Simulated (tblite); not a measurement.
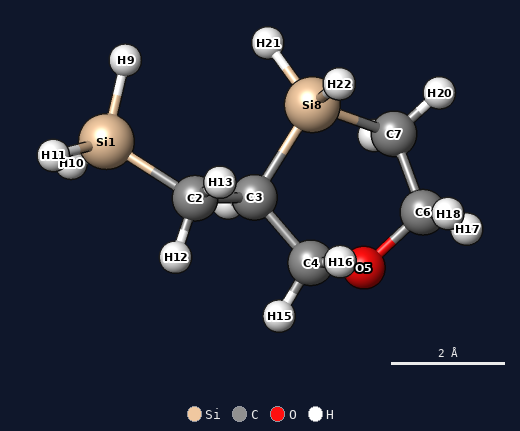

Fig. 1: The structure as given in the input (ball-and-stick view, seen at a tilt; atoms are numbered from 1 in the order of the input).

Geometry relaxation, with input and output: C₅H₁₄OSi₂

The run: geometry relaxation of C₅H₁₄OSi₂. Method and program: GFN2-xTB geometry optimisation, gas phase (tblite 0.8.0).

It belongs to a series of runs on one base structure; here: H on C replaced by CH2SiH3.

Input file
```
{"job": {"kind": "relax", "xc": "GFN2-xTB", "basis": "xTB"}, "charge": 0, "multiplicity": 1}
Si     3.191500     0.685100    -0.411800
C      1.779400    -0.549800    -0.608200
C      0.449900    -0.228200     0.095200
C     -0.432900    -1.488300     0.186700
O     -1.644000    -1.257500     0.930600
C     -2.639600    -0.553400     0.164200
C     -2.283700     0.930400     0.032700
Si    -0.598800     1.163900    -0.761500
H      2.832400     1.958000    -1.083400
H      3.430900     0.945900     1.032900
H      4.413500     0.143900    -1.034700
H      2.165100    -1.496800    -0.179400
H      1.618900    -0.736100    -1.658300
H      0.621900     0.143200     1.108500
H      0.112700    -2.252600     0.758500
H     -0.665600    -1.925200    -0.775700
H     -3.579100    -0.644300     0.714900
H     -2.777200    -1.040900    -0.808400
H     -2.240400     1.377000     1.042300
H     -3.053000     1.454300    -0.525800
H     -0.035500     2.510400    -0.502700
H     -0.676900     0.880200    -2.221000
```

The first line tells a small driver script what to run in tblite; the rest is the geometry in Å.

Launched with:
```bash
OMP_NUM_THREADS=1 python <driver script> task.json out
```

Output
```
step      E/eV     max force
  0    -689.90823    1.326
  1    -689.98849    0.450
  2    -690.00898    0.289
  3    -690.02234    0.236
  4    -690.03281    0.212
  5    -690.03942    0.157
  6    -690.04405    0.152
  7    -690.04717    0.101
  8    -690.04897    0.092
  9    -690.04992    0.073
 10    -690.05066    0.058
 11    -690.05151    0.069
 12    -690.05242    0.076
 13    -690.05317    0.052
 14    -690.05363    0.036
 15    -690.05397    0.036
 16    -690.05428    0.038
 17    -690.05457    0.033
 18    -690.05481    0.031
 19    -690.05502    0.031
 20    -690.05523    0.031
 21    -690.05541    0.031
 22    -690.05557    0.028
 23    -690.05569    0.026
 24    -690.05580    0.024
 25    -690.05592    0.021
 26    -690.05602    0.024
 27    -690.05612    0.021
 28    -690.05621    0.023
 29    -690.05632    0.027
 30    -690.05643    0.025
 31    -690.05655    0.020
 32    -690.05665    0.019
 33    -690.05673    0.018
 34    -690.05681    0.022
 35    -690.05689    0.020
 36    -690.05696    0.018
 37    -690.05703    0.016
 38    -690.05710    0.018
 39    -690.05718    0.022
 40    -690.05725    0.019
 41    -690.05731    0.016
 42    -690.05735    0.013
 43    -690.05739    0.014
 44    -690.05744    0.018
 45    -690.05751    0.022
 46    -690.05758    0.020
 47    -690.05764    0.014
 48    -690.05769    0.013
 49    -690.05772    0.013
 50    -690.05775    0.013
 51    -690.05778    0.014
 52    -690.05781    0.013
 53    -690.05784    0.012
 54    -690.05788    0.014
 55    -690.05793    0.019
 56    -690.05797    0.017
 57    -690.05800    0.014
 58    -690.05802    0.015
 59    -690.05806    0.013
 60    -690.05810    0.019
 61    -690.05814    0.018
 62    -690.05818    0.014
 63    -690.05822    0.016
 64    -690.05826    0.015
 65    -690.05831    0.020
 66    -690.05836    0.017
 67    -690.05839    0.011
 68    -690.05842    0.010
```

Trajectory as extended XYZ (Å, eV, eV/Å), 5 of the 69 frames kept, from step=0 to step=68
```
22
Properties=species:S:1:pos:R:3:forces:R:3 step=0 energy=-689.90823
Si    3.1915    0.6851   -0.4118    0.1120   0.6680   0.1990
C     1.7794   -0.5498   -0.6082   -0.0080  -0.4790   0.8300
C     0.4499   -0.2282    0.0952   -0.3330   0.5330  -0.8710
C    -0.4329   -1.4883    0.1867   -0.1650   0.3340   1.2730
O    -1.6440   -1.2575    0.9306   -0.0490   0.1190  -1.0960
C    -2.6396   -0.5534    0.1642    0.5660  -0.0270   0.6810
C    -2.2837    0.9304    0.0327   -0.1380   0.1400   0.3480
Si   -0.5988    1.1639   -0.7615    0.8920  -0.3110  -0.3370
H     2.8324    1.9580   -1.0834    0.1010  -0.2510   0.1450
H     3.4309    0.9459    1.0329   -0.0310  -0.0890  -0.3800
H     4.4135    0.1439   -1.0347   -0.1600   0.0310   0.0970
H     2.1651   -1.4968   -0.1794   -0.2020   0.1760  -0.1950
H     1.6189   -0.7361   -1.6583   -0.2060  -0.1110  -0.3420
H     0.6219    0.1432    1.1085    0.1860  -0.3130   0.0960
H     0.1127   -2.2526    0.7585   -0.1530   0.0280   0.0740
H    -0.6656   -1.9252   -0.7757   -0.0870   0.0830  -0.5060
H    -3.5791   -0.6443    0.7149    0.0720  -0.1760   0.1570
H    -2.7772   -1.0409   -0.8084    0.1350   0.1010  -0.0730
H    -2.2404    1.3770    1.0423   -0.2090  -0.2520  -0.3310
H    -3.0530    1.4543   -0.5258   -0.1940  -0.0140   0.0230
H    -0.0355    2.5104   -0.5027   -0.1460  -0.2830  -0.0620
H    -0.6769    0.8802   -2.2210    0.0180   0.0950   0.2700
22
Properties=species:S:1:pos:R:3:forces:R:3 step=17 energy=-690.05457
Si    3.1602    0.7054   -0.4075    0.0090   0.0170   0.0020
C     1.7716   -0.5764   -0.5984   -0.0030   0.0010   0.0000
C     0.4561   -0.2157    0.0904   -0.0100   0.0250   0.0070
C    -0.4285   -1.4673    0.2024    0.0120   0.0020  -0.0120
O    -1.6385   -1.2674    0.8923    0.0040   0.0040  -0.0120
C    -2.6106   -0.5409    0.1796   -0.0100   0.0020  -0.0130
C    -2.2810    0.9450    0.0391    0.0170   0.0110   0.0010
Si   -0.5689    1.1448   -0.7650    0.0090   0.0220  -0.0230
H     2.8112    1.9636   -1.0692   -0.0180  -0.0130  -0.0040
H     3.4138    0.9527    1.0148   -0.0190  -0.0090  -0.0140
H     4.3725    0.1502   -1.0167   -0.0030   0.0110  -0.0030
H     2.1311   -1.5225   -0.1810    0.0180  -0.0170   0.0080
H     1.5852   -0.7700   -1.6570   -0.0020   0.0040  -0.0110
H     0.6763    0.1043    1.1149   -0.0040  -0.0170   0.0190
H     0.0929   -2.2433    0.7732    0.0010  -0.0120   0.0160
H    -0.6288   -1.8662   -0.8060   -0.0260   0.0060   0.0000
H    -3.5366   -0.6815    0.7453   -0.0070   0.0100   0.0200
H    -2.7498   -0.9832   -0.8196    0.0170  -0.0150  -0.0130
H    -2.2788    1.3950    1.0318   -0.0070  -0.0030   0.0250
H    -3.0724    1.4309   -0.5299    0.0170  -0.0060  -0.0210
H    -0.0289    2.4861   -0.5282    0.0010  -0.0080   0.0050
H    -0.6583    0.8756   -2.2097    0.0030  -0.0140   0.0220
22
Properties=species:S:1:pos:R:3:forces:R:3 step=34 energy=-690.05681
Si    3.1463    0.7138   -0.4149    0.0060  -0.0030  -0.0040
C     1.7736   -0.5855   -0.5963   -0.0060   0.0010   0.0000
C     0.4634   -0.2258    0.1029   -0.0130   0.0080   0.0010
C    -0.4314   -1.4708    0.2038   -0.0030  -0.0020  -0.0050
O    -1.6395   -1.2628    0.8949   -0.0010   0.0020   0.0070
C    -2.6073   -0.5349    0.1776    0.0010   0.0060   0.0000
C    -2.2728    0.9503    0.0376    0.0150   0.0060  -0.0050
Si   -0.5527    1.1422   -0.7499   -0.0040   0.0150  -0.0150
H     2.7697    1.9594   -1.0842   -0.0090   0.0040   0.0070
H     3.3895    0.9577    1.0088   -0.0010   0.0150  -0.0040
H     4.3685    0.1855   -1.0260    0.0060  -0.0050  -0.0050
H     2.1411   -1.5304   -0.1827    0.0100  -0.0020  -0.0010
H     1.5774   -0.7759   -1.6537    0.0060  -0.0120  -0.0030
H     0.6877    0.0803    1.1307   -0.0030  -0.0020   0.0050
H     0.0825   -2.2582    0.7666   -0.0050   0.0000   0.0030
H    -0.6413   -1.8558   -0.8078    0.0040  -0.0110  -0.0040
H    -3.5361   -0.6708    0.7402   -0.0020  -0.0010   0.0020
H    -2.7387   -0.9809   -0.8215   -0.0090   0.0080  -0.0030
H    -2.2851    1.4037    1.0292   -0.0050  -0.0070   0.0010
H    -3.0513    1.4365   -0.5489    0.0020  -0.0110   0.0050
H    -0.0140    2.4849   -0.5189    0.0020  -0.0160   0.0060
H    -0.6398    0.8570   -2.1917    0.0090   0.0060   0.0090
22
Properties=species:S:1:pos:R:3:forces:R:3 step=51 energy=-690.05778
Si    3.1331    0.7233   -0.4245    0.0090   0.0010  -0.0020
C     1.7760   -0.5947   -0.5901    0.0060  -0.0020  -0.0010
C     0.4630   -0.2384    0.1054    0.0010   0.0020   0.0000
C    -0.4362   -1.4805    0.2013   -0.0020   0.0000   0.0020
O    -1.6450   -1.2652    0.8896   -0.0020  -0.0060   0.0130
C    -2.6085   -0.5298    0.1742    0.0020  -0.0030   0.0000
C    -2.2655    0.9533    0.0345    0.0030   0.0060  -0.0010
Si   -0.5410    1.1407   -0.7428    0.0000   0.0060  -0.0050
H     2.7328    1.9608   -1.0955    0.0010  -0.0030  -0.0050
H     3.3835    0.9878    0.9943   -0.0020   0.0000   0.0000
H     4.3580    0.2059   -1.0399    0.0020   0.0000  -0.0040
H     2.1537   -1.5318   -0.1681    0.0050  -0.0030   0.0110
H     1.5834   -0.7988   -1.6459   -0.0070  -0.0020   0.0000
H     0.6852    0.0625    1.1354   -0.0040   0.0000   0.0010
H     0.0719   -2.2685    0.7686   -0.0030  -0.0020  -0.0030
H    -0.6444   -1.8686   -0.8096    0.0040   0.0090  -0.0020
H    -3.5365   -0.6594    0.7400   -0.0030  -0.0030  -0.0030
H    -2.7469   -0.9738   -0.8246    0.0000   0.0020  -0.0080
H    -2.2825    1.4069    1.0257    0.0040  -0.0010   0.0070
H    -3.0393    1.4419   -0.5554   -0.0050  -0.0040  -0.0050
H     0.0075    2.4749   -0.4891   -0.0050  -0.0030   0.0010
H    -0.6129    0.8707   -2.1878   -0.0020   0.0060   0.0040
22
Properties=species:S:1:pos:R:3:forces:R:3 step=68 energy=-690.05842
Si    3.1292    0.7264   -0.4415    0.0000  -0.0020   0.0020
C     1.7794   -0.6037   -0.5735    0.0000   0.0060   0.0010
C     0.4631   -0.2407    0.1131   -0.0020  -0.0030   0.0000
C    -0.4393   -1.4814    0.1971   -0.0010  -0.0040  -0.0030
O    -1.6502   -1.2712    0.8828    0.0020   0.0040   0.0050
C    -2.6088   -0.5305    0.1665   -0.0010  -0.0010  -0.0020
C    -2.2630    0.9528    0.0362    0.0010   0.0040   0.0010
Si   -0.5343    1.1464   -0.7318    0.0000   0.0000   0.0020
H     2.7147    1.9501   -1.1297    0.0030  -0.0090  -0.0020
H     3.3847    1.0132    0.9721    0.0020   0.0050  -0.0030
H     4.3554    0.2108   -1.0570   -0.0080  -0.0030   0.0010
H     2.1621   -1.5277   -0.1270    0.0050   0.0060  -0.0050
H     1.5861   -0.8359   -1.6235    0.0000   0.0050   0.0040
H     0.6789    0.0561    1.1458    0.0040  -0.0010  -0.0030
H     0.0658   -2.2767    0.7566    0.0000   0.0020   0.0060
H    -0.6454   -1.8585   -0.8183    0.0030   0.0010  -0.0080
H    -3.5402   -0.6620    0.7260   -0.0040   0.0000  -0.0010
H    -2.7418   -0.9690   -0.8354   -0.0030   0.0010  -0.0090
H    -2.2836    1.4002    1.0302    0.0030   0.0020   0.0050
H    -3.0346    1.4452   -0.5536   -0.0010  -0.0030  -0.0040
H     0.0110    2.4782   -0.4584   -0.0040  -0.0060   0.0000
H    -0.5996    0.8971   -2.1808    0.0010  -0.0030   0.0090
```

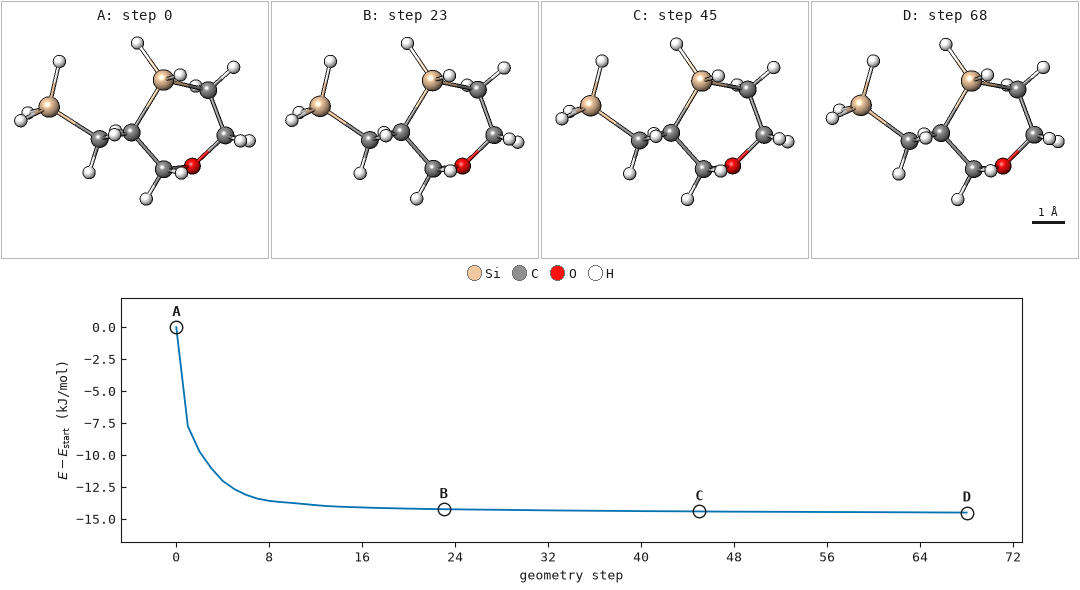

Fig. 2: Frames of the relaxation (ball-and-stick view, seen at a tilt) above the curves, on which the letters mark them (steps are counted from 0).

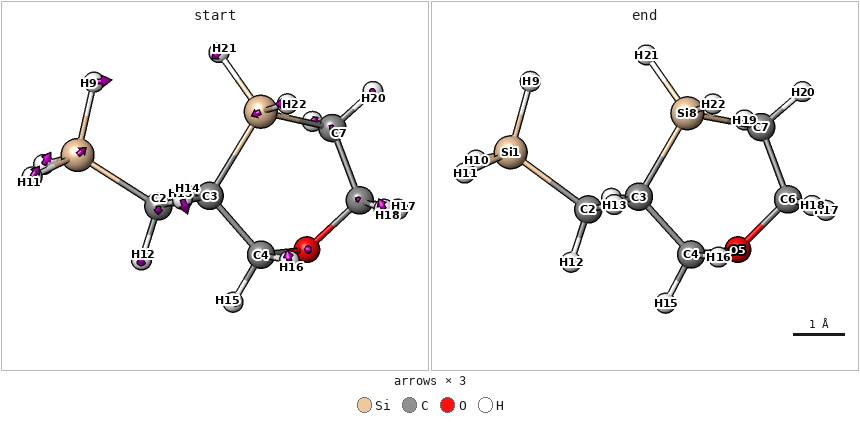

Fig. 3: Before (left) and after (right) the relaxation, at one scale (ball-and-stick view, seen at a tilt). The pink arrows give the displacements, magnified 3 times. The energy falls by 14.5 kJ/mol in 68 geometry steps. The largest force component goes from 1.3 to 0.009 eV/Å. H9 moves most after the best rigid fit: 0.13 Å. By element the largest moves are H 0.13 Å, Si 0.08 Å, C 0.06 Å, O 0.05 Å. Distances before and after: C3–Si8 1.942 → 1.906 Å, C4–O5 1.440 → 1.407 Å, C7–Si8 1.877 → 1.902 Å, Si1–H10 1.487 → 1.465 Å. Among the angles that change: Si8–C3–H14 104.5° → 108.9°, C3–C4–H16 113.6° → 109.6°, Si1–C2–H12 105.0° → 108.3°. (Atoms are counted from 1 in the order of the input.)

Key numbers

| quantity | value |
| --- | --- |
| outcome | converged |
| total energy | −690.0584 eV |
| hardware | 1 CPU thread, shared host |
| wall time | 3.7 s |
| peak memory | 0.18 GiB |

Hardware: one thread of Intel Xeon at 2.5 GHz. The machine was shared with other jobs.
